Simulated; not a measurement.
CH7BS: geometry relaxation

CH7BS, computed with RKS B3LYP/def2-mTZVP.

The input holds or restrains some coordinates. It belongs to a series of runs on one base structure; here: pulled along the bonds that form and break, towards end A. Figures and captions count atoms from 1; the log counts them from 0 in places.

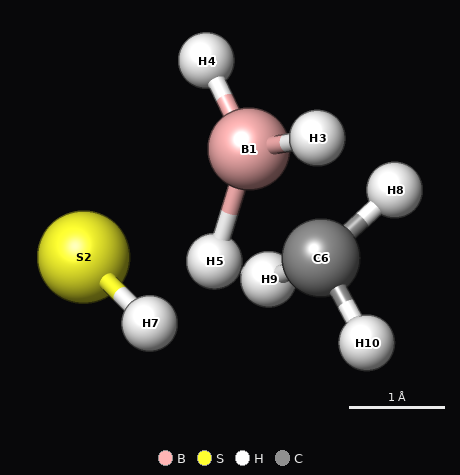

Figure 1. The starting structure (ball-and-stick view, seen at a tilt; atoms are numbered from 1 in the order of the input).

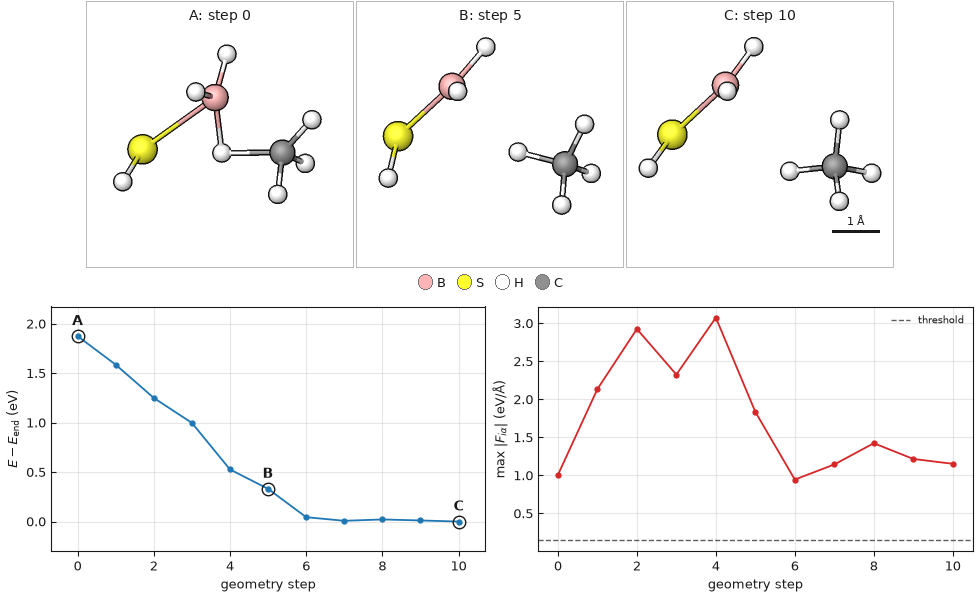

Figure 2. Frames of the restrained relaxation (ball-and-stick view, seen at a tilt) above the curves, on which the letters mark them (the first geometry is step 0 here and step 1 in the log).

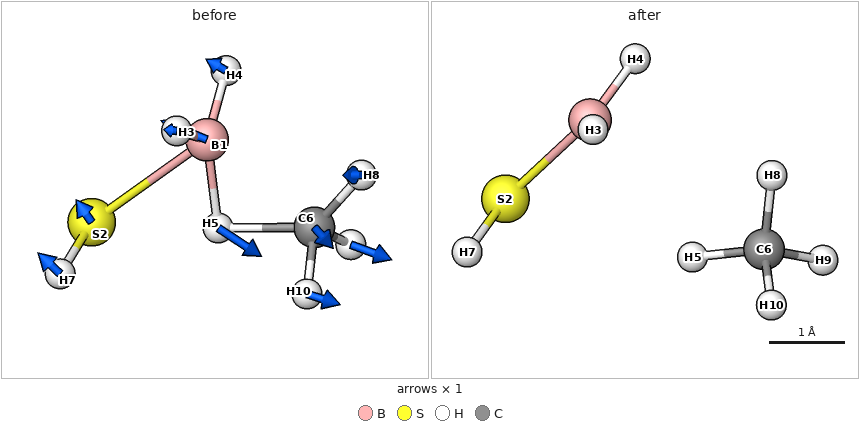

Figure 3. Before (left) and after (right) the restrained relaxation, at one scale (ball-and-stick view, seen at a tilt). The blue arrows give the displacements, at true length. Over 10 geometry steps the energy falls by 1.875 eV. The largest force component goes from 1 to 1.2 eV/Å. The largest move after the best rigid fit is that of H5, 0.71 Å. By element the largest moves are H 0.71 Å, B 0.69 Å, C 0.41 Å, S 0.39 Å. Among the contacts that change: B1–H5 1.304 → 2.358 Å, B1–S2 2.206 → 1.851 Å, H5–C6 1.398 → 1.080 Å, S2–H7 1.330 → 1.353 Å. New bonds form: H5–C6 (1.40 → 1.08 Å). Bonds break: B1–H5 (1.30 → 2.36 Å). Among the angles that change: H5–C6–H8 136.9° → 110.7°, H5–C6–H9 94.8° → 109.3°, S2–B1–H3 106.0° → 120.2°. (Atoms are counted from 1 in the order of the input.)

The input that produced these results follows, with the program's output.

The input:
```yaml
crystal:
  periodic: [false, false, false]
  atoms:
    - { symbol: B, position_ang: [-0.4679, -0.4513, -0.6007] }
    - { symbol: S, position_ang: [-0.8274, 1.6769, -1.0576] }
    - { symbol: H, position_ang: [0.2465, -0.8437, -1.4376] }
    - { symbol: H, position_ang: [-1.5269, -0.9154, -0.4349] }
    - { symbol: H, position_ang: [-0.119, 0.5543, 0.1534] }
    - { symbol: C, position_ang: [0.4461, -0.39, 1.0155] }
    - { symbol: H, position_ang: [0.3662, 1.8759, -1.609] }
    - { symbol: H, position_ang: [0.4975, -1.4709, 1.0819] }
    - { symbol: H, position_ang: [-0.0756, -0.0308, 1.8982] }
    - { symbol: H, position_ang: [1.4606, -0.0051, 0.9908] }
basis:
  gaussian: { orbitals: def2-mTZVP }
hamiltonian:
  xc: b3lyp
relax:
  f_tol: 0.15
  max_steps: 25
  restrain:
    - { distance: [0, 5], at: 2.9, k: 30.0 }
    - { distance: [4, 1], at: 2.66, k: 30.0 }
    - { distance: [0, 1], at: 1.89, k: 30.0 }
    - { distance: [4, 5], at: 1.07, k: 30.0 }
```

Run as:
```bash
dft run input.yaml --threads 2 --pin off --max-ram 3072MiB --backend cpu --events-out ev --progress --plain --runs-dir out
```

What the program printed:
```
The last accepted step is kept in [file] (removed where the run ends without a failure and the disk answers)
Engine: dft, aarch64-unknown-linux-gnu
Functional definition: B3LYP
  parameter a0 = 0.2
  parameter ax = 0.72
  parameter ac = 0.81
  exchange = (1 - a0 - ax)*slater_x + ax*b88_x + a0*exact_x
  correlation = (1 - ac)*vwn_rpa_c + ac*lyp_c
844 factors; integrals over basis functions are off by at most 5.7e-4 eV
mean field evaluation 1: about -12656.1800 eV, gradient 5.1e1 eV
mean field evaluation 2: about -12650.9689 eV, gradient 6.3e1 eV
mean field evaluation 4: about -12662.5249 eV, gradient 3.6e0 eV
mean field evaluation 8: about -12662.6037 eV, gradient 1.2e-1 eV
mean field evaluation 16: about -12662.6037 eV, gradient 9.6e-6 eV
mean field -12662.60370544 eV, -465.3421031539 hartree, gradient 9.6e-6 eV, S^2 0.000000; 0 other end points of the search recorded, 0 dependent functions left out
the calculation of the forces begins
reference -12662.60396242 eV, -465.3421125975 hartree; 17, 17 occupied and 64, 64 virtual orbitals, 844 factors
relax step   1: F+E_penalty+E_count = -12662.60370544 eV  Δ(F+E_penalty+E_count) = +0.000e0 eV  max|allowed force component| = 1.007e0 eV/Å  E_restraint = 30.58294423 eV  max|allowed force component, restraints' pulls added| = 2.953e1 eV/Å  Δτ_max = 0.0000 Å  (26 SCF iters, accepted)
  distance B 0 - C 5 = 1.8578 Å
  distance H 4 - S 1 = 1.7968 Å
  distance B 0 - S 1 = 2.2062 Å
  distance H 4 - C 5 = 1.3979 Å
these checks for a lower state are left out or cut short: starts, cluster_reference, orbital_swaps, neighbouring_geometries, increment
844 factors; integrals over basis functions are off by at most 6.0e-4 eV
mean field -12662.89182912 eV, -465.3526915039 hartree, gradient 2.4e-5 eV, S^2 0.000000; 0 other end points of the search recorded, 0 dependent functions left out
[... from here on the field's lines of each further geometry are left out, up to the last ...]
relax step   2: F+E_penalty+E_count = -12662.89182912 eV  Δ(F+E_penalty+E_count) = -2.881e-1 eV  max|allowed force component| = 2.135e0 eV/Å  E_restraint = 14.89649230 eV  max|allowed force component, restraints' pulls added| = 2.126e1 eV/Å  Δτ_max = 0.1962 Å  (33 SCF iters, accepted)
relax step   3: F+E_penalty+E_count = -12663.22828738 eV  Δ(F+E_penalty+E_count) = -3.365e-1 eV  max|allowed force component| = 2.925e0 eV/Å  E_restraint = 5.54315931 eV  max|allowed force component, restraints' pulls added| = 1.334e1 eV/Å  Δτ_max = 0.1925 Å  (28 SCF iters, accepted)
relax step   4: F+E_penalty+E_count = -12663.48057261 eV  Δ(F+E_penalty+E_count) = -2.523e-1 eV  max|allowed force component| = 2.326e0 eV/Å  E_restraint = 0.91926597 eV  max|allowed force component, restraints' pulls added| = 5.126e0 eV/Å  Δτ_max = 0.1951 Å  (28 SCF iters, accepted)
relax step   5: F+E_penalty+E_count = -12663.95164384 eV  Δ(F+E_penalty+E_count) = -4.711e-1 eV  max|allowed force component| = 3.075e0 eV/Å  E_restraint = 0.03056773 eV  max|allowed force component, restraints' pulls added| = 2.274e0 eV/Å  Δτ_max = 0.1920 Å  (29 SCF iters, accepted)
relax step   6: F+E_penalty+E_count = -12664.14765851 eV  Δ(F+E_penalty+E_count) = -1.960e-1 eV  max|allowed force component| = 1.836e0 eV/Å  E_restraint = 0.11108404 eV  max|allowed force component, restraints' pulls added| = 3.398e0 eV/Å  Δτ_max = 0.1948 Å  (29 SCF iters, accepted)
relax step   7: F+E_penalty+E_count = -12664.43416516 eV  Δ(F+E_penalty+E_count) = -2.865e-1 eV  max|allowed force component| = 9.457e-1 eV/Å  E_restraint = 0.03558090 eV  max|allowed force component, restraints' pulls added| = 6.724e-1 eV/Å  Δτ_max = 0.1931 Å  (28 SCF iters, accepted)
relax step   8: F+E_penalty+E_count = -12664.47070867 eV  Δ(F+E_penalty+E_count) = -3.654e-2 eV  max|allowed force component| = 1.144e0 eV/Å  E_restraint = 0.04215900 eV  max|allowed force component, restraints' pulls added| = 6.921e-1 eV/Å  Δτ_max = 0.1480 Å  (28 SCF iters, accepted)
relax step   9: F+E_penalty+E_count = -12664.45717402 eV  Δ(F+E_penalty+E_count) = +1.353e-2 eV  max|allowed force component| = 1.424e0 eV/Å  E_restraint = 0.02392648 eV  max|allowed force component, restraints' pulls added| = 3.189e-1 eV/Å  Δτ_max = 0.1714 Å  (27 SCF iters, accepted)
relax step  10: F+E_penalty+E_count = -12664.46726060 eV  Δ(F+E_penalty+E_count) = -1.009e-2 eV  max|allowed force component| = 1.217e0 eV/Å  E_restraint = 0.02859615 eV  max|allowed force component, restraints' pulls added| = 2.317e-1 eV/Å  Δτ_max = 0.1999 Å  (27 SCF iters, accepted)
the calculation of the forces begins
reference -12664.47875168 eV, -465.4110098323 hartree; 17, 17 occupied and 64, 64 virtual orbitals, 845 factors
relax step  11: F+E_penalty+E_count = -12664.47847721 eV  Δ(F+E_penalty+E_count) = -1.122e-2 eV  max|allowed force component| = 1.153e0 eV/Å  E_restraint = 0.02672805 eV  max|allowed force component, restraints' pulls added| = 9.195e-2 eV/Å  Δτ_max = 0.1120 Å  (29 SCF iters, accepted)
  distance B 0 - C 5 = 2.9092 Å
  distance H 4 - S 1 = 2.6697 Å
  distance B 0 - S 1 = 1.8513 Å
  distance H 4 - C 5 = 1.0803 Å
845 factors; integrals over basis functions are off by at most 7.3e-4 eV
mean field evaluation 96: about -12664.4777 eV, gradient 5.0e-1 eV
mean field -12664.47847721 eV, -465.4109997455 hartree, gradient 8.9e-6 eV, S^2 0.000000; 1 other end points of the search recorded, 0 dependent functions left out
the calculation of the forces begins
reference -12664.47875168 eV, -465.4110098323 hartree; 17, 17 occupied and 64, 64 virtual orbitals, 845 factors
Total energy: -12664.47875168 eV, -465.4110098323 hartree
Atom 0 at    -0.744726    -0.270127    -1.208484 Å, force    -0.333501     1.153068    -0.319184 eV/Å
Atom 1 at    -0.996079     1.558016    -1.357142 Å, force     0.046731    -1.117038    -0.167084 eV/Å
Atom 2 at     0.239237    -0.770532    -1.628493 Å, force     0.009729    -0.004946    -0.025967 eV/Å
Atom 3 at    -1.642467    -0.879796    -0.740282 Å, force    -0.005415     0.000667     0.028268 eV/Å
Atom 4 at     0.167894     0.528587     0.813781 Å, force     0.012749     0.117665     0.079524 eV/Å
Atom 5 at     0.590833    -0.291270     1.375948 Å, force     0.245954    -0.238682     0.393045 eV/Å
Atom 6 at     0.177328     1.833411    -1.970923 Å, force     0.033394     0.091955    -0.005336 eV/Å
Atom 7 at     0.314581    -1.245971     0.930435 Å, force     0.002632    -0.009977     0.017479 eV/Å
Atom 8 at     0.216387    -0.257125     2.398444 Å, force    -0.013062    -0.000427     0.011912 eV/Å
Atom 9 at     1.677112    -0.205293     1.386716 Å, force     0.000790     0.007715    -0.012657 eV/Å
Dipole moment:     0.209114    -0.023582    -0.027156 e Å
```

Trajectory as extended XYZ (Å, eV, eV/Å), 11 frames, from step=1 to step=11:
```
10
Properties=species:S:1:pos:R:3:forces:R:3 step=1 energy=-12662.60370
B    -0.4679   -0.4513   -0.6007   -0.1489   0.7626  -0.3628
S    -0.8274    1.6769   -1.0576   -0.5500  -1.0072   0.3837
H     0.2465   -0.8437   -1.4376    0.4004  -0.1241  -0.0778
H    -1.5269   -0.9154   -0.4349   -0.3084  -0.0864   0.2719
H    -0.1190    0.5543    0.1534    0.4924   0.1542   0.8191
C     0.4461   -0.3900    1.0155   -0.3211   0.2307  -0.4810
H     0.3662    1.8759   -1.6090    0.5835   0.0820  -0.2725
H     0.4975   -1.4709    1.0819   -0.0969  -0.2147  -0.1725
H    -0.0756   -0.0308    1.8982   -0.0908   0.1007  -0.0260
H     1.4606   -0.0051    0.9908    0.0399   0.1021  -0.0818
10
Properties=species:S:1:pos:R:3:forces:R:3 step=2 energy=-12662.89183
B    -0.5590   -0.3753   -0.7559   -0.2606   2.0132  -0.3147
S    -0.8794    1.6998   -1.1466   -0.1685  -1.6940   0.1295
H     0.2512   -0.8476   -1.4465    0.3743  -0.1242  -0.1861
H    -1.5372   -0.9193   -0.4358   -0.3955  -0.0973   0.1733
H    -0.0412    0.4287    0.2825    0.6864  -1.4990   0.9898
C     0.5005   -0.3726    1.1143   -1.2073  -0.0819  -2.1352
H     0.3683    1.8766   -1.6102    0.2463   0.1188  -0.1625
H     0.4990   -1.4691    1.0846   -0.2296   0.4595  -0.3632
H    -0.0796   -0.0235    1.9171   -0.2517   0.4518   1.4231
H     1.4775    0.0022    0.9966    1.2062   0.4530   0.4459
10
Properties=species:S:1:pos:R:3:forces:R:3 step=3 energy=-12663.22829
B    -0.6480   -0.2944   -0.9062   -0.1960   1.5888  -0.2219
S    -0.9201    1.6985   -1.2224    0.2214  -2.0639   0.0245
H     0.2540   -0.8474   -1.4475   -0.0984   0.2602  -0.1119
H    -1.5402   -0.9188   -0.4346   -0.1635   0.2984  -0.2237
H     0.0283    0.3169    0.3948    0.3606  -1.4627   0.3925
C     0.5479   -0.3641    1.2002   -1.5609  -0.6921  -2.9254
H     0.3677    1.8778   -1.6113   -0.1184   0.1066  -0.0932
H     0.4956   -1.4612    1.0794   -0.1122   0.7782  -0.1359
H    -0.0824   -0.0166    1.9418   -0.3137   0.5962   2.4278
H     1.4974    0.0092    1.0057    1.9810   0.5903   0.8671
10
Properties=species:S:1:pos:R:3:forces:R:3 step=4 energy=-12663.48057
B    -0.7398   -0.2246   -1.0635    0.2925   0.4163   0.4284
S    -0.9559    1.6739   -1.3027    0.3854  -1.7630  -0.0275
H     0.2425   -0.8312   -1.4497   -0.5910   0.6717  -0.2080
H    -1.5408   -0.9013   -0.4489   -0.0882   0.7210  -0.7590
H     0.0878    0.2170    0.4891   -0.2784  -0.6304  -0.6162
C     0.5888   -0.3685    1.2732   -1.2780  -0.6221  -2.3259
H     0.3598    1.8799   -1.6140   -0.3776   0.0391  -0.1276
H     0.4949   -1.4480    1.0795    0.0813   0.5665   0.1934
H    -0.0774   -0.0117    2.0002    0.2286   0.2928   2.2238
H     1.5402    0.0144    1.0369    1.6253   0.3080   1.2188
10
Properties=species:S:1:pos:R:3:forces:R:3 step=5 energy=-12663.95164
B    -0.7859   -0.2293   -1.1701   -0.5062   3.0749  -0.0617
S    -0.9953    1.6015   -1.4037    0.2345  -0.9560   0.0665
H     0.1228   -0.7471   -1.4975    2.2743  -1.0583  -1.0778
H    -1.5525   -0.8106   -0.6177   -1.9926  -0.9423   0.7184
H     0.1106    0.1477    0.5270   -0.2493   0.0771  -0.4315
C     0.6170   -0.3627    1.3298   -0.5771  -0.0645  -0.9115
H     0.3175    1.8746   -1.6596   -0.3055  -0.0400  -0.2203
H     0.5234   -1.4314    1.1339    0.1601   0.0692   0.3062
H     0.0124   -0.0359    2.1659    0.6542  -0.0951   0.7299
H     1.6301   -0.0069    1.1920    0.3077  -0.0651   0.8819
10
Properties=species:S:1:pos:R:3:forces:R:3 step=6 energy=-12664.14766
B    -0.8219   -0.1731   -1.2142    0.5171  -1.3775   0.0733
S    -1.0137    1.6281   -1.4289    0.1011  -0.6805   0.0781
H     0.2579   -0.7844   -1.6139   -1.8360   1.0667   0.5805
H    -1.7442   -0.8383   -0.6378    1.1052   1.0202  -1.0621
H     0.1084    0.1383    0.5252   -0.0835   0.2836  -0.0874
C     0.6180   -0.3493    1.3384    0.1939   0.0756   0.4887
H     0.2909    1.8811   -1.7085   -0.1505   0.0493  -0.2219
H     0.5427   -1.4201    1.1728    0.0928  -0.1049   0.1745
H     0.0893   -0.0566    2.2644    0.5305  -0.1771  -0.3225
H     1.6727   -0.0257    1.3023   -0.4705  -0.1554   0.2986
10
Properties=species:S:1:pos:R:3:forces:R:3 step=7 energy=-12664.43417
B    -0.7823   -0.2079   -1.1798   -0.2793   0.7367  -0.4337
S    -1.0078    1.6159   -1.3914    0.5506  -0.9457  -0.1938
H     0.1956   -0.7468   -1.5961   -0.1604   0.1442   0.0905
H    -1.6971   -0.8215   -0.7179    0.1648   0.2212  -0.0873
H     0.1198    0.2389    0.6040    0.0959   0.0058   0.2091
C     0.6188   -0.3552    1.3698   -0.0548   0.0673   0.0919
H     0.2452    1.8814   -1.8962   -0.5122  -0.0463   0.1329
H     0.5151   -1.4124    1.1203    0.0720   0.0705   0.1493
H     0.1180   -0.1300    2.3212    0.3433  -0.1326  -0.1744
H     1.6748   -0.0626    1.3662   -0.2200  -0.1211   0.2155
10
Properties=species:S:1:pos:R:3:forces:R:3 step=8 energy=-12664.47071
B    -0.7679   -0.2286   -1.1910   -0.2782   1.1443  -0.4178
S    -1.0061    1.5942   -1.3993    0.4099  -0.9586  -0.2231
H     0.2065   -0.7537   -1.5931    0.1040  -0.0177  -0.0424
H    -1.6715   -0.8256   -0.7245   -0.0889   0.0074   0.0633
H     0.1264    0.3578    0.6919    0.1387  -0.1014   0.2666
C     0.6092   -0.3418    1.3782   -0.0315  -0.0268   0.1860
H     0.2107    1.8774   -1.9657   -0.3750  -0.0631   0.1526
H     0.4499   -1.3714    1.0343    0.0771   0.2516   0.1863
H     0.1640   -0.1960    2.3720    0.1949  -0.1301  -0.2452
H     1.6789   -0.1124    1.3972   -0.1509  -0.1057   0.0737
10
Properties=species:S:1:pos:R:3:forces:R:3 step=9 energy=-12664.45717
B    -0.7262   -0.2809   -1.2160   -0.4364   1.4238  -0.1281
S    -0.9831    1.5477   -1.3676   -0.0328  -0.9982  -0.2281
H     0.2581   -0.8078   -1.6001   -0.0769  -0.0505  -0.0890
H    -1.6660   -0.7984   -0.7090    0.1855  -0.1920  -0.0735
H     0.1580    0.4883    0.7985   -0.0428   0.1143   0.0054
C     0.5915   -0.3119    1.3771    0.3025  -0.1889   0.4918
H     0.1374    1.9081   -2.0346    0.1128  -0.0621   0.0219
H     0.3647   -1.2843    0.9520   -0.0545  -0.0805  -0.0936
H     0.1941   -0.2750    2.3886   -0.0296   0.0198   0.0909
H     1.6716   -0.1858    1.4111    0.0721   0.0144   0.0022
10
Properties=species:S:1:pos:R:3:forces:R:3 step=10 energy=-12664.46726
B    -0.7455   -0.3081   -1.2105   -0.5134   1.2169  -0.5136
S    -1.0029    1.5176   -1.3579    0.0556  -1.0421  -0.0026
H     0.1988   -0.8186   -1.6941    0.1700  -0.0403   0.0928
H    -1.6546   -0.9020   -0.7481   -0.0097  -0.0607   0.0633
H     0.2158    0.5972    0.8344   -0.0599   0.1324   0.0722
C     0.5941   -0.2591    1.3703    0.3006  -0.2871   0.4026
H     0.2095    1.8336   -1.8636    0.0437   0.0494  -0.1172
H     0.3021   -1.1879    0.8802   -0.0135   0.0125  -0.0027
H     0.2012   -0.2638    2.3871   -0.0078   0.0304  -0.0178
H     1.6816   -0.2090    1.4022    0.0344  -0.0113   0.0230
10
Properties=species:S:1:pos:R:3:forces:R:3 step=11 energy=-12664.47848
B    -0.7447   -0.2701   -1.2085   -0.3335   1.1531  -0.3192
S    -0.9961    1.5580   -1.3571    0.0467  -1.1170  -0.1671
H     0.2392   -0.7705   -1.6285    0.0097  -0.0049  -0.0260
H    -1.6425   -0.8798   -0.7403   -0.0054   0.0007   0.0283
H     0.1679    0.5286    0.8138    0.0127   0.1177   0.0795
C     0.5908   -0.2913    1.3759    0.2460  -0.2387   0.3930
H     0.1773    1.8334   -1.9709    0.0334   0.0920  -0.0053
H     0.3146   -1.2460    0.9304    0.0026  -0.0100   0.0175
H     0.2164   -0.2571    2.3984   -0.0131  -0.0004   0.0119
H     1.6771   -0.2053    1.3867    0.0008   0.0077  -0.0127
```

Summary:

```csv
quantity,value
outcome,converged under the restraints of the input
total energy,−12664.4788 eV
mean-field energy,−12664.4788 eV
"largest force (length of the vector) at the end, held atoms and coordinates included",1.242 eV/Å
hardware,"2 threads of Arm Neoverse V1, 24 GiB of memory available, shared host"
wall time,21 s (CPU time 40 s)
peak memory,0.14 GiB
```
